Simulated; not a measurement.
## YBe2P2: relaxing a made-up structure

This structure for YBe2P2 is made up. Its elements were placed in a known structure type with a cell scaled to their sizes. What cell does the guess relax to, and how far off was it?

Program: an electronic-structure code. Level of theory: DFT, PBE, plane-wave PAW, files of the set soft_1, scalar-relativistic, no spin, cell and ions relaxed at zero pressure; PAW set soft_1, in the first sound run; inputs show where later runs differ. Results are calculated unless marked as measured.

### Step 1. Set-up

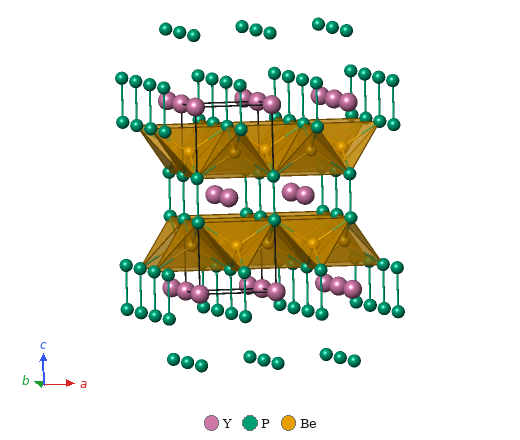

The cell as given, slightly off an axis (yttrium pink, phosphorus teal, beryllium orange). 2×2×1 cells are drawn. This picture shows the conventional cell, with its axes. Some periodic images of atoms are drawn too.

### Step 2. Relaxation of the guess

The guess takes its coordinates from another compound and its volume from a rule, so the cell and any free coordinates are relaxed together.

File input.yaml:

```yaml
crystal:
  lattice:
    - [-1.898, 1.898, 4.582]
    - [1.898, -1.898, 4.582]
    - [1.898, 1.898, -4.582]
  atoms:
    - { symbol: "Y", position: [0.0, 0.0, 0.0] }
    - { symbol: P, position: [0.6177, 0.6177, 0.0] }
    - { symbol: P, position: [0.3823, 0.3823, 0.0] }
    - { symbol: Be, position: [0.25, 0.75, 0.5] }
    - { symbol: Be, position: [0.75, 0.25, 0.5] }
kpoints:
  mp_grid: { grid: [10, 10, 10] }
scf:
  occupations: { method: fermi_dirac, width: 0.05 }
hamiltonian:
  xc: pbe
  pseudopotentials: { kind: paw, paw: { folder: soft_1 } }
relax:
  f_tol: 0.015
  max_steps: 70
  cell: {}
output:
  forces: true
  stress: true
```

Started as:

```bash
> dft run input.yaml --threads 4 --pin off --max-ram 8192MiB --backend cpu --events-out ev --progress --plain --runs-dir out
```

Numbers of over 12 decimals in the logs are rounded to 6 here.

Output:

```text
Engine: dft, x86_64-unknown-linux-gnu
Pseudopotentials: kind: paw
Pseudopotential: Y, paw, valence charge 11, recommended cutoff 420 eV (normal), soft_1/Y.paw
Pseudopotential: P, paw, valence charge 5, recommended cutoff 420 eV (normal), soft_1/P.paw
Pseudopotential: Be, paw, valence charge 2, recommended cutoff 420 eV (normal), soft_1/Be.paw
Functional definition: PBE
  parameter kappa = 0.804
  parameter beta = 0.066725
  exchange = pbe_x(kappa = kappa, mu = beta*pi^2/3)
  correlation = pbe_c(beta = beta)
Crystal: 5 atoms, lattice volume = 66.025 Å³
Basis set: ecut = 420 eV, 1291 PW (Γ), exchange–correlation on 72×72×72 points (8 copies of the dense FFT grid, shifted against one another)
Bands: 18, of which v1, the nominal top of the filled ones, is band 13 counted from 1 (12 counted from 0)
Symmetry: 16 space group operations
Space group: I4/mmm (ITA 139), of the structure as read, at distance tolerance 4.0e-5 Å
k-points: 102 of 1000
Non-local potential: Y, projectors of the file, l = 0: 3, l = 1: 2, l = 2: 2, l = 3: 1
Non-local potential: P, projectors of the file, l = 0: 2, l = 1: 2, l = 2: 1
Non-local potential: Be, projectors of the file, l = 0: 2, l = 1: 2, l = 2: 1
PAW form: soft (Blöchl's): semilocal exchange-correlation on the pseudo side does not see the compensation charge
PAW one-centre angular grid: Y, 590 points (default); XC on 64 Gauss nodes
PAW one-centre angular grid: P, 110 points (default); XC on 64 Gauss nodes
PAW one-centre angular grid: Be, 110 points (default); XC on 64 Gauss nodes
Initial density: superposition of atomic densities (chi_scale 0.1, normalization cell, long waves kept (reshape's long-wave potential 0.00 eV rms))
Initial wavefunctions: pseudopotential atomic-orbital guess
Functional: x = pbe(κ = 0.804, μ = 0.219515), c = pbe(β = 0.066725)
SCF iter   1: F=—  HF=-5547.470969 eV  |F-HF|=—  |Δ(HF+E_count)|=         —  Δρ=2.53e-2  dr2=4.80e-1  ethr=3.10e-3  ⟨swp⟩=6.8  Hψ=11330  notcnv=0
preconditioner: auto → Kerker (q_TF=auto, 2.321 Å⁻¹)  [metal: Δε(μ)=0.012 eV  Ē_g=8.489 eV  σ=0.050 eV  W_gap=0.06  n_scr=10 (ndim 8)  ℏωp=18.8 eV  f_vac=0.000  D(μ)=2.02/eV (n_scr^D=14)]
SCF iter   2: F=—  HF=-5547.342024 eV  |F-HF|=—  |Δ(HF+E_count)|=   1.29e-1  Δρ=1.38e-2  dr2=1.10e-1  ethr=1.92e-3  ⟨swp⟩=2.2  Hψ=3057  notcnv=0  defer=21
SCF iter   3: F=—  HF=-5547.305591 eV  |F-HF|=—  |Δ(HF+E_count)|=   3.64e-2  Δρ=2.50e-3  dr2=2.73e-3  ethr=4.40e-4  ⟨swp⟩=3.4  Hψ=3484  notcnv=0  defer=22
SCF iter   4: F=—  HF=-5547.305489 eV  |F-HF|=—  |Δ(HF+E_count)|=   1.01e-4  Δρ=3.14e-4  dr2=6.84e-5  ethr=1.09e-5  ⟨swp⟩=1.6  Hψ=2130  notcnv=0  defer=22
SCF iter   5: F=—  HF=-5547.305505 eV  |F-HF|=—  |Δ(HF+E_count)|=   1.57e-5  Δρ=5.97e-5  dr2=2.19e-6  ethr=2.74e-7  ⟨swp⟩=2.7  Hψ=2731  notcnv=0  defer=22
SCF iter   6: F=—  HF=-5547.305505 eV  |F-HF|=—  |Δ(HF+E_count)|=   2.91e-7  Δρ=1.18e-5  dr2=1.29e-7  ethr=8.75e-9  ⟨swp⟩=2.5  Hψ=3003  notcnv=0  defer=22
SCF iter   7: F=-5547.305505 eV  HF=-5547.305505 eV  |F-HF|=9.53e-10  |Δ(HF+E_count)|=   1.92e-9  Δρ=2.33e-6  dr2=3.93e-9  ethr=4.00e-10  ⟨swp⟩=4.0  Hψ=5616  notcnv=0
SCF 1 converged in 7 iterations: F = -5547.305505 eV  dr2 = 3.93e-9
  greatest PAW one-centre occupation: 0.992 electrons in one spin orbital (limit 2), on the Y atom at site 0 (counted from 0), in its partial waves of l = 0
relax step   1: F+E_penalty+E_count = -5547.30550542 eV  Δ(F+E_penalty+E_count) = +0.000e0 eV  max|allowed force component| = 3.142e0 eV/Å  Δτ_max = 0.0000 Å  P = +7.642 GPa  Ω = 66.025 Å³  (7 SCF iters, dr2 threshold 1.00e-7 eV, accepted)
Crystal: 5 atoms, lattice volume = 68.576 Å³
Basis set: ecut = 420 eV, 1333 PW (Γ), exchange–correlation on 72×72×72 points (8 copies of the dense FFT grid, shifted against one another)
Initial density: handed on by an earlier stage of this run
Initial wavefunctions: those handed on with the density
iter 1 solved again at ethr=1.29e-4 eV; its pass at ethr=3.10e-3 eV (dr2=3.23e-2 eV) is discarded
SCF iter   1: F=—  HF=-5547.825636 eV  |F-HF|=—  |Δ(HF+E_count)|=         —  Δρ=5.76e-3  dr2=3.36e-2  ethr=1.29e-4  ⟨swp⟩=1.7  Hψ=14130  notcnv=0
preconditioner: auto → Kerker (q_TF=auto, 2.306 Å⁻¹)  [metal: Δε(μ)=0.043 eV  Ē_g=8.481 eV  σ=0.050 eV  W_gap=0.21  n_scr=10 (ndim 8)  ℏωp=18.5 eV  f_vac=0.000  D(μ)=1.89/eV (n_scr^D=10)]
SCF iter   2: F=—  HF=-5547.818788 eV  |F-HF|=—  |Δ(HF+E_count)|=   6.85e-3  Δρ=3.20e-3  dr2=9.58e-3  ethr=1.29e-4  ⟨swp⟩=1.4  Hψ=1903  notcnv=0
SCF iter   3: F=—  HF=-5547.816140 eV  |F-HF|=—  |Δ(HF+E_count)|=   2.65e-3  Δρ=5.35e-4  dr2=2.73e-4  ethr=3.83e-5  ⟨swp⟩=2.7  Hψ=2665  notcnv=0
SCF iter   4: F=—  HF=-5547.816101 eV  |F-HF|=—  |Δ(HF+E_count)|=   3.91e-5  Δρ=1.14e-4  dr2=9.10e-6  ethr=1.09e-6  ⟨swp⟩=2.6  Hψ=3128  notcnv=0
SCF iter   5: F=-5547.816101 eV  HF=-5547.816101 eV  |F-HF|=7.79e-8  |Δ(HF+E_count)|=   1.92e-7  Δρ=1.59e-5  dr2=1.92e-7  ethr=2.00e-9  ⟨swp⟩=3.2  Hψ=7635  notcnv=0
SCF 2 converged in 5 iterations: F = -5547.816101 eV  dr2 = 1.92e-7
relax step   2: F+E_penalty+E_count = -5547.81610116 eV  Δ(F+E_penalty+E_count) = -5.106e-1 eV  max|allowed force component| = 2.024e0 eV/Å  Δτ_max = 0.0334 Å  P = +2.807 GPa  Ω = 68.576 Å³  energy of the carried Pulay correction = -2.652e-4 eV  (5 SCF iters, dr2 threshold 5.00e-7 eV, accepted)
Crystal: 5 atoms, lattice volume = 69.828 Å³
Basis set: ecut = 420 eV, 1349 PW (Γ), exchange–correlation on 72×72×72 points (8 copies of the dense FFT grid, shifted against one another)
iter 1 solved again at ethr=2.50e-4 eV; its pass at ethr=3.10e-3 eV (dr2=6.25e-2 eV) is discarded
SCF iter   1: F=—  HF=-5548.293870 eV  |F-HF|=—  |Δ(HF+E_count)|=         —  Δρ=7.08e-3  dr2=6.37e-2  ethr=2.50e-4  ⟨swp⟩=1.6  Hψ=14304  notcnv=0
preconditioner: auto → Kerker (q_TF=auto, 2.299 Å⁻¹)  [metal: Δε(μ)=0.022 eV  Ē_g=8.382 eV  σ=0.050 eV  W_gap=0.11  n_scr=10 (ndim 8)  ℏωp=18.3 eV  f_vac=0.000  D(μ)=1.31/eV (n_scr^D=10)]
SCF iter   2: F=—  HF=-5548.280885 eV  |F-HF|=—  |Δ(HF+E_count)|=   1.30e-2  Δρ=3.87e-3  dr2=1.80e-2  ethr=2.50e-4  ⟨swp⟩=2.1  Hψ=2211  notcnv=0
SCF iter   3: F=—  HF=-5548.275973 eV  |F-HF|=—  |Δ(HF+E_count)|=   4.91e-3  Δρ=7.85e-4  dr2=6.84e-4  ethr=7.18e-5  ⟨swp⟩=2.7  Hψ=2888  notcnv=0
SCF iter   4: F=—  HF=-5548.275865 eV  |F-HF|=—  |Δ(HF+E_count)|=   1.07e-4  Δρ=1.58e-4  dr2=1.94e-5  ethr=2.74e-6  ⟨swp⟩=2.6  Hψ=3091  notcnv=0
SCF iter   5: F=—  HF=-5548.275871 eV  |F-HF|=—  |Δ(HF+E_count)|=   5.97e-6  Δρ=2.16e-5  dr2=3.93e-7  ethr=2.00e-9  ⟨swp⟩=3.6  Hψ=7871  notcnv=0
SCF iter   6: F=-5548.275871 eV  HF=-5548.275871 eV  |F-HF|=1.65e-9  |Δ(HF+E_count)|=   5.85e-8  Δρ=3.57e-6  dr2=1.02e-8  ethr=1.57e-9  ⟨swp⟩=2.8  Hψ=6494  notcnv=0
SCF 3 converged in 6 iterations: F = -5548.275871 eV  dr2 = 1.02e-8
relax step   3: F+E_penalty+E_count = -5548.27587120 eV  Δ(F+E_penalty+E_count) = -4.598e-1 eV  max|allowed force component| = 1.085e0 eV/Å  Δτ_max = 0.0611 Å  P = +2.015 GPa  Ω = 69.828 Å³  energy of the carried Pulay correction = -3.917e-4 eV  (6 SCF iters, dr2 threshold 5.00e-7 eV, accepted)
[... from here on, the SCF cycles and remarks between the steps are left out ...]
relax step   4: F+E_penalty+E_count = -5548.58198557 eV  Δ(F+E_penalty+E_count) = -3.061e-1 eV  max|allowed force component| = 1.800e-1 eV/Å  Δτ_max = 0.0624 Å  P = +2.339 GPa  Ω = 70.824 Å³  energy of the carried Pulay correction = -4.908e-4 eV  (6 SCF iters, dr2 threshold 5.00e-7 eV, accepted)
relax step   5: F+E_penalty+E_count = -5548.76199019 eV  Δ(F+E_penalty+E_count) = -1.800e-1 eV  max|allowed force component| = 1.071e-2 eV/Å  Δτ_max = 0.0115 Å  P = +1.312 GPa  Ω = 72.152 Å³  energy of the carried Pulay correction = -6.205e-4 eV  (5 SCF iters, dr2 threshold 5.00e-7 eV, accepted)
relax step   6: F+E_penalty+E_count = -5548.87997340 eV  Δ(F+E_penalty+E_count) = -1.180e-1 eV  max|allowed force component| = 2.175e-2 eV/Å  Δτ_max = 0.0001 Å  P = +0.838 GPa  Ω = 72.861 Å³  energy of the carried Pulay correction = -6.888e-4 eV  (5 SCF iters, dr2 threshold 5.00e-7 eV, accepted)
relax step   7: F+E_penalty+E_count = -5548.91834408 eV  Δ(F+E_penalty+E_count) = -3.837e-2 eV  max|allowed force component| = 1.159e-2 eV/Å  Δτ_max = 0.0068 Å  P = +0.117 GPa  Ω = 73.642 Å³  energy of the carried Pulay correction = -7.633e-4 eV  (5 SCF iters, dr2 threshold 5.00e-7 eV, accepted)
relax step   8: F+E_penalty+E_count = -5548.91839137 eV  Δ(F+E_penalty+E_count) = -4.728e-5 eV  max|allowed force component| = 7.857e-3 eV/Å  Δτ_max = 0.0009 Å  P = -0.005 GPa  Ω = 73.717 Å³  energy of the carried Pulay correction = -7.703e-4 eV  (4 SCF iters, dr2 threshold 1.14e-7 eV, accepted)
relax step   9: F+E_penalty+E_count = -5548.94776707 eV  Δ(F+E_penalty+E_count) = -2.938e-2 eV  max|allowed force component| = 7.853e-3 eV/Å  Δτ_max = 0.0000 Å  P = +0.410 GPa  Ω = 73.717 Å³  stress off target by 1.09e0 GPa  SCF on the basis re-selected at this cell (its energy is not comparable with the rows above)  (6 SCF iters)
relax step  10: F+E_penalty+E_count = -5548.94967850 eV  Δ(F+E_penalty+E_count) = -1.911e-3 eV  max|allowed force component| = 5.098e-3 eV/Å  Δτ_max = 0.0020 Å  P = +0.131 GPa  Ω = 73.999 Å³  energy of the carried Pulay correction = -2.120e-5 eV  (4 SCF iters, dr2 threshold 5.00e-7 eV, accepted)
relax step  11: F+E_penalty+E_count = -5548.94971848 eV  Δ(F+E_penalty+E_count) = -3.998e-5 eV  max|allowed force component| = 1.523e-3 eV/Å  Δτ_max = 0.0008 Å  P = -0.006 GPa  Ω = 74.112 Å³  energy of the carried Pulay correction = -2.925e-5 eV  (3 SCF iters, dr2 threshold 4.28e-8 eV, accepted)
iter 1 solved again at ethr=9.39e-6 eV; its pass at ethr=3.10e-3 eV (dr2=2.35e-3 eV) is discarded
SCF iter   1: F=—  HF=-5548.949766 eV  |F-HF|=—  |Δ(HF+E_count)|=         —  Δρ=1.11e-5  dr2=3.50e-8  ethr=9.39e-6  ⟨swp⟩=2.5  Hψ=15477  notcnv=0
eigensolver tolerance schedule: the retry pair's looser diagonalisation over-reported the residual by 67020.33 of it (diagonalisation noise at an unbounded share of the residual, at the tolerance the schedule requests for it); recorded, not acted on — ethr = c·dr2/N_el stays at c = 1.0e-1
SCF iter   2: F=—  HF=-5548.949750 eV  |F-HF|=—  |Δ(HF+E_count)|=   1.62e-5  Δρ=5.66e-6  dr2=2.59e-8  ethr=1.40e-10  ⟨swp⟩=3.8  Hψ=4660  notcnv=0
SCF iter   3: F=—  HF=-5548.949750 eV  |F-HF|=—  |Δ(HF+E_count)|=   2.91e-8  Δρ=3.12e-6  dr2=9.54e-9  ethr=1.04e-10  ⟨swp⟩=1.0  Hψ=1836  notcnv=0
SCF iter   4: F=—  HF=-5548.949750 eV  |F-HF|=—  |Δ(HF+E_count)|=   5.77e-9  Δρ=5.43e-7  dr2=9.77e-11  ethr=3.82e-11  ⟨swp⟩=2.5  Hψ=2754  notcnv=0
SCF iter   5: F=-5548.949750 eV  HF=-5548.949750 eV  |F-HF|=4.55e-12  |Δ(HF+E_count)|=  4.84e-10  Δρ=1.22e-7  dr2=1.07e-11  ethr=1.00e-12  ⟨swp⟩=4.1  Hψ=5807  notcnv=0
SCF 12 converged in 5 iterations: F = -5548.949750 eV  dr2 = 1.07e-11
relax step  12: F+E_penalty+E_count = -5548.94974972 eV  Δ(F+E_penalty+E_count) = -3.124e-5 eV  max|allowed force component| = 1.572e-3 eV/Å  Δτ_max = 0.0000 Å  P = -0.006 GPa  Ω = 74.112 Å³  stress off target by 1.03e-2 GPa  SCF on the basis re-selected at this cell (its energy is not comparable with the rows above)  (5 SCF iters)
basis re-selected at this cell: Δ(F+E_penalty+E_count) = -3.124e-5 eV, ΔP = -0.000 GPa vs the last step (what re-selecting the basis moved, of the pressure what is left beyond the Pulay correction that the steps carried, after the strain that the cell walked since its last selection, with what the two solves' SCF thresholds leave and, on support functions, any second-order correction that the steps lacked; it is no m [...]
SCF converged after 5 iterations
Free energy (F): -5548.949750 eV
Harris-Foulkes:  -5548.949750 eV  (|F-HF|=4.55e-12)
Internal energy: -5548.937915 eV  (E = F + TS)
E sigma→0 (E₀):  -5548.943832 eV
Entropy (-TS):   -0.011835 eV (-2.367 meV/atom)
Fermi energy:    10.826520 eV
--- Per-component energies (eV) ---
  E_band       = -54.892217
  E_kinetic    = 498.903242
  E_local      = -669.245408  (includes V_loc(G=0)·N_el)
  E_nonlocal   = 98.658846
  E_hartree    = 222.913727
  E_xc         = -368.152541
  E_vxc        = -372.900925  (∫ρ·V_xc dr)
  E_paw        = -4049.611884  (= ΣΔE_a)
  E_vpaw       = -56.135409  (= ΣTr[D̂ρ^β])
  E_aug_tail   = 0.000021  (compensation charges beyond the density's cutoff)
  E_ewald      = -1282.403919
  E_smearing   = -0.011835  (= −TS)
  E_closure    = -0.000000  (closes the sum)
  Σ components = -5548.949750   (vs F -5548.949750, Δ=0.00e0)
--- Forces (eV/Å), atoms counted from 1 ---
  atom   1  Y      0.00000000     0.00000000    -0.00000000
  atom   2  P     -0.00000000    -0.00000000    -0.00157240
  atom   3  P      0.00000000     0.00000000     0.00157240
  atom   4  Be     0.00000000     0.00000000    -0.00000000
  atom   5  Be     0.00000000     0.00000000     0.00000000
  max |Σ_I F_I| component: 1.39e-17 eV/Å
--- Stress (GPa, compression-positive) ---
       -0.010270       0.000000       0.000000
        0.000000      -0.010270      -0.000000
        0.000000      -0.000000       0.001814
  P = ⅓ Tr σ = -0.0062 GPa (-0.062 kbar)
--- Relaxed structure (10 steps of the walk, 10 accepted, 2 SCFs on fresh bases) ---
  F+E_penalty+E_count = -5548.94974972 eV   max|allowed force component| = 1.572e-3 eV/Å   (the final SCF, on the basis selected at the relaxed cell)
  cell:  # Å, volume = 74.1118 Å³
    - [-1.765347, 1.765347, 5.945206]
    - [1.765347, -1.765347, 5.945206]
    - [1.765347, 1.765347, -5.945206]
  atoms:
    - { symbol: Y, position: [-4.915822813921073e-19, -4.915822813921075e-19, 0] }
    - { symbol: P, position: [0.637011, 0.637011, 0] }
    - { symbol: P, position: [0.362989, 0.362989, 0] }
    - { symbol: Be, position: [0.250000, 0.750000, 0.500000] }
    - { symbol: Be, position: [0.75, 0.250000, 0.500000] }
```

Elapsed: 16 s, on 4 threads of Intel Xeon Gold 6455B (Sapphire Rapids), shared host; peak memory 0.66 GiB.

The steps of the relaxation:

| step | energy less that of the first step (eV) | largest force component (eV/Å) | pressure (GPa) | volume (Å³) |
| --- | --- | --- | --- | --- |
| 1 | 0.0000 | 3.1419 | 7.64 | 66.02 |
| 2 | -0.5106 | 2.0238 | 2.81 | 68.58 |
| 3 | -0.9704 | 1.0849 | 2.01 | 69.83 |
| 4 | -1.2765 | 0.1800 | 2.34 | 70.82 |
| 5 | -1.4565 | 0.0107 | 1.31 | 72.15 |
| 6 | -1.5745 | 0.0217 | 0.84 | 72.86 |
| 7 | -1.6128 | 0.0116 | 0.12 | 73.64 |
| 8 | -1.6129 | 0.0079 | 0.00 | 73.72 |
| 9* | -1.6423 | 0.0079 | 0.41 | 73.72 |
| 10 | -1.6442 | 0.0051 | 0.13 | 74.00 |
| 11 | -1.6442 | 0.0015 | -0.01 | 74.11 |
| 12* | -1.6442 | 0.0016 | -0.01 | 74.11 |

Relaxation steps marked * repeat the geometry before them on a plane-wave basis chosen anew for their cell, so energy and pressure can jump there.

The run keeps the 16 symmetry operations that it works with, so distortions that break them were not tested.

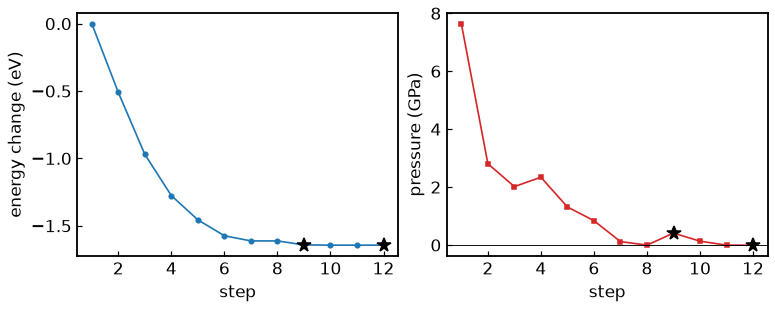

Energy and pressure along the relaxation. Stars mark steps on a basis chosen anew.

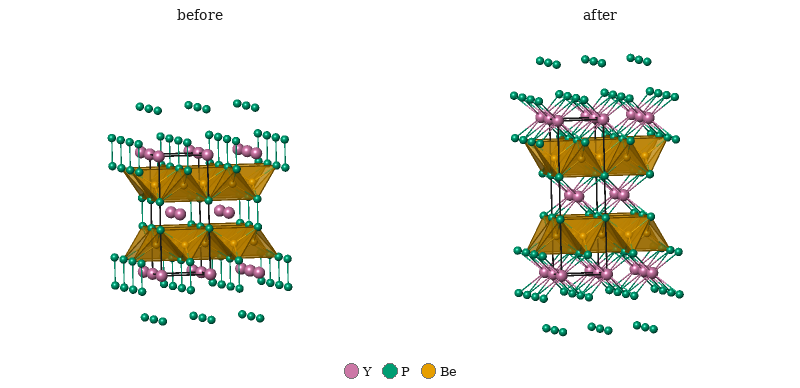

The structure before and after the relaxation, drawn at the same scale. Bonds to atoms that aren't drawn are left out.

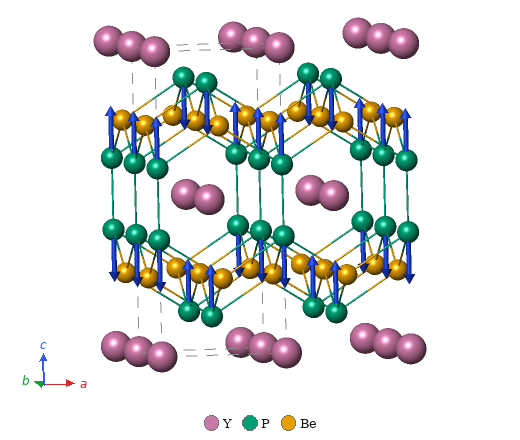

Displacements in the relaxation, exaggerated, measured against the changing cell; the longest in the cell stands for 0.23 Å. 2×2×1 conventional cells are drawn. Some periodic images of atoms are drawn too.

| cell as run | before | after | change |
| --- | --- | --- | --- |
| a (Å) | 5.310 | 6.448 | +21.4 % |
| b (Å) | 5.310 | 6.448 | +21.4 % |
| c (Å) | 5.310 | 6.448 | +21.4 % |
| α (°) | 138.12 | 148.22 | +7.3 % |
| β (°) | 138.12 | 148.22 | +7.3 % |
| γ (°) | 60.72 | 45.56 | -25.0 % |
| volume (Å³/atom) | 13.20 | 14.82 | +12.2 % |

The atoms that moved most (Å, as changes of fractional coordinates times the final cell):

| atom | dx | dy | dz | length |
| --- | --- | --- | --- | --- |
| P3 | 0.000 | 0.000 | -0.230 | 0.230 |
| P2 | 0.000 | 0.000 | 0.230 | 0.230 |

The relaxed structure:

```xyz
5
Lattice="-1.7653 1.7653 5.9452 1.7653 -1.7653 5.9452 1.7653 1.7653 -5.9452" Properties=species:S:1:pos:R:3 pbc="T T T"
Y     0.0000    0.0000    0.0000
P     0.0000    0.0000    7.5743
P     0.0000    0.0000    4.3161
Be    1.7653    0.0000    2.9726
Be    0.0000    1.7653    2.9726
```

Numbers from this step:

* free energy: -5548.9497 eV
* energy at zero smearing: -5548.9438 eV
* smearing term TS: 0.01183 eV
* Fermi energy: 10.83 eV
* electrons: 25
* symmetry operations: 16
* pressure: -0.006242 GPa

The shortest distance of each pair, which need not be the same contact before and after:

| pair | guess (Å) | relaxed (Å) |
| --- | --- | --- |
| Be–P | 2.252 | 2.218 |
| Be–Be | 2.684 | 2.497 |
| P–Y | 2.893 | 2.981 |
| P–P | 2.157 | 3.258 |
| Be–Y | 2.975 | 3.457 |

The relaxation ends with a largest force component of 0.0016 eV/Å and a pressure of -0.01 GPa.

(Continued in part 2 of 2.)

[Logs are printed without paths, hosts, clocks, repeated set-up lines and the standing remarks that a program may print on its own settings, such as how far it seeks lower states.]

[Hosts, paths, dates, database ids (printed as entryN), source tags and the programs' standing remarks are cut or masked in the printed files.]
